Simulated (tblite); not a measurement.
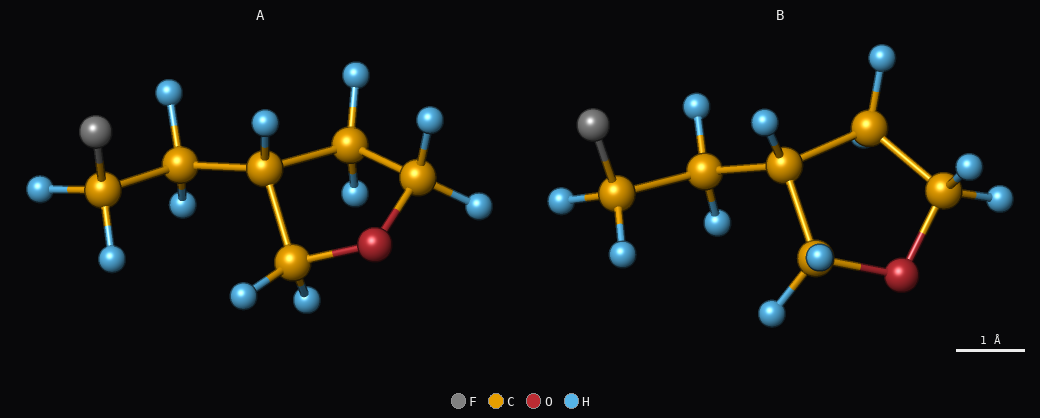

Two geometries of C6H11FO, drawn at one scale. One is the start of a relaxation, the other its converged end. Style: ball-and-stick. Shown from a free direction.

Computed with GFN2-xTB geometry optimisation, gas phase (tblite 0.8.0). 

Question: Which of the two is the end point?

Answer: Structure B is the relaxed one. The largest moves after the best rigid fit, 1.23 Å, are those of H atoms. Largest moves by element: H 1.23 Å, O 1.02 Å, F 0.57 Å, C 0.38 Å. Some distances before and after: C–C 1.509 → 1.548 Å, C–H 1.125 → 1.095 Å, C–O 1.386 → 1.412 Å, C–C 1.506 → 1.530 Å. Among the angles between lasting bonds that change: H–C–H 116.5° → 108.9°, C–C–O 100.4° → 107.3°, C–C–H 106.7° → 113.3°. Groups turn about C–O by about 75°, C–C by about 70°, C–O by about 45°. The energy falls by 0.675 eV in 106 geometry steps. The run took 0.61 s on 1 thread of Arm Neoverse V1, with other jobs on the host.
